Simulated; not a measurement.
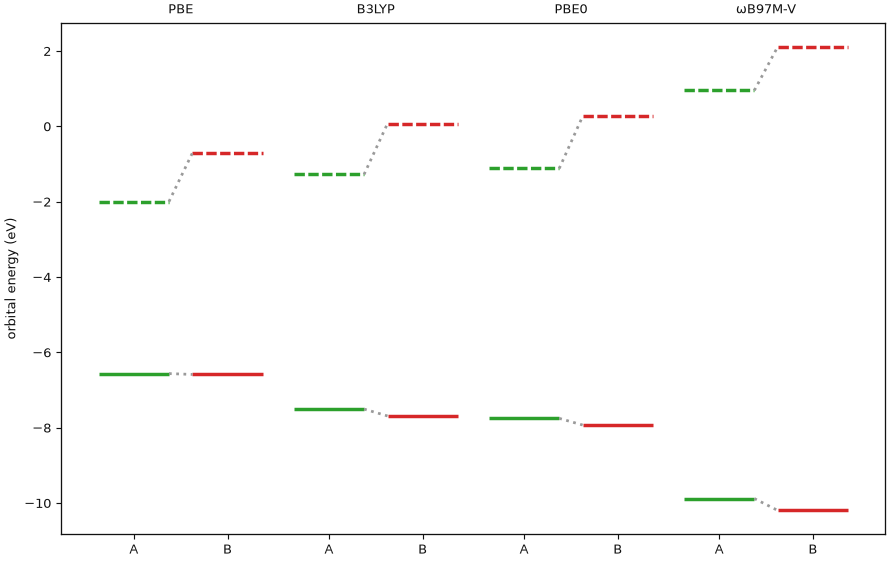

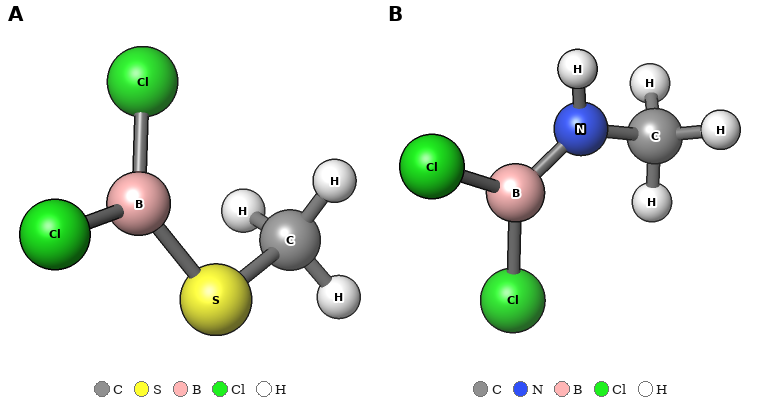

One change: A, CH₃BCl₂S (SMILES CSB(Cl)Cl), becomes B, CH₄BCl₂N (SMILES CNB(Cl)Cl). CH₃S (bound through S) on B is replaced by CH₄N (bound through N). HOMO (solid) and LUMO (dashed) computed in def2-TZVPP at PBE0-D4/def2-TZVP geometries, both minima by their frequencies, gas phase. Empty levels above zero depend strongly on the basis.

**What does the change do to HOMO and LUMO?**

PBE: the HOMO falls by 0.02 eV, the LUMO rises by 1.29 eV, and the separation goes from 4.57 to 5.88 eV. B3LYP: the HOMO falls by 0.18 eV, the LUMO rises by 1.35 eV, and the separation goes from 6.23 to 7.76 eV. PBE0: the HOMO falls by 0.18 eV, the LUMO rises by 1.38 eV, and the separation goes from 6.63 to 8.19 eV. ωB97M-V: the HOMO falls by 0.32 eV, the LUMO rises by 1.16 eV, and the separation goes from 10.83 to 12.31 eV.

**Do the functionals agree on the effect?**

They agree on the direction for both levels; the HOMO shift lies between −0.32 and −0.02 eV and the LUMO shift between 1.16 and 1.38 eV, while the separations themselves differ by up to 6.4 eV between functionals.

Caveats: one conformer of each flexible molecule.
